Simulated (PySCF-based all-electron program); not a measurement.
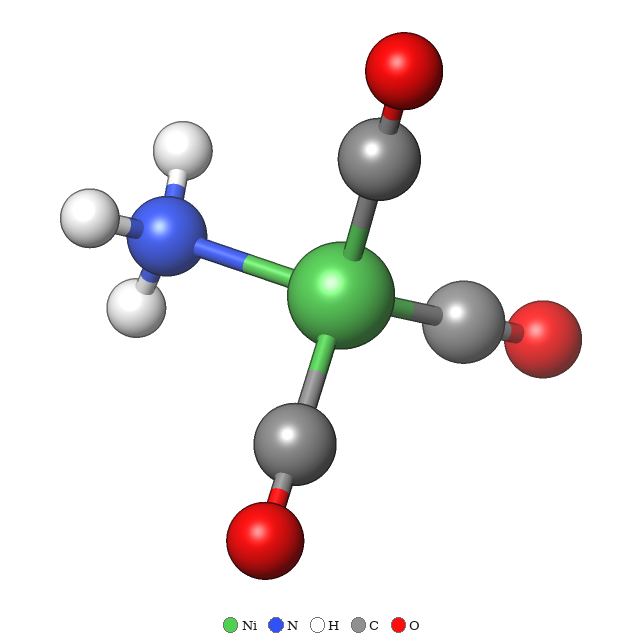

(Drawn from a calculation with PySCF-based all-electron program.)

A ball-and-stick model of a molecule. Every bond is drawn as one stick, whatever its order.

The species is neutral and a spin singlet. Geometry: a fixed input geometry, not necessarily a minimum.

Question: Count the atoms of each element.

Answer: C3H3NNiO3, 11 atoms: 3 carbon, 3 hydrogen, 1 nitrogen, 1 nickel and 3 oxygen.

Question: How many bonds of each kind are drawn?

Answer: 3 C–Ni, 3 N–H, 3 C–O, 1 N–Ni. Sticks follow a distance rule.
